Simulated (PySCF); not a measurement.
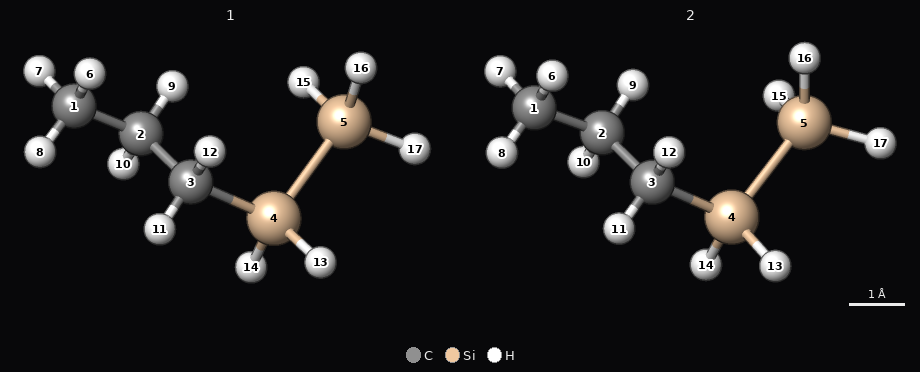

Two geometries of C3H12Si2, drawn at one scale. One is the start of a relaxation, the other its converged end. The picture is a ball-and-stick view, seen at a tilt.

The calculation used PBE0-D3(BJ)/def2-SVP geometry optimisation, gas phase (PySCF). 

Which one is relaxed?

Structure 1 is the relaxed one. The start comes from GFN2-xTB. Its atoms were then displaced at random by about 0.01 Å. H15 moves most after the best rigid fit: 0.44 Å. Largest moves by element: H 0.44 Å, C 0.08 Å, Si 0.08 Å. Some distances before and after: C1–H8 1.059 → 1.102 Å, Si5–H16 1.463 → 1.498 Å, C3–Si4 1.858 → 1.892 Å, C3–H12 1.078 → 1.105 Å. Bond angles that change, for instance: Si4–C3–H12 111.9° → 107.8°, Si4–Si5–H16 113.2° → 109.8°, H15–Si5–H16 105.2° → 108.0°. The energy falls by 16.4 kJ/mol in 10 geometry steps. The run took 3.4 min on 1 thread of Intel(R) Xeon(R) Processor @ 2.50GHz (shared host).
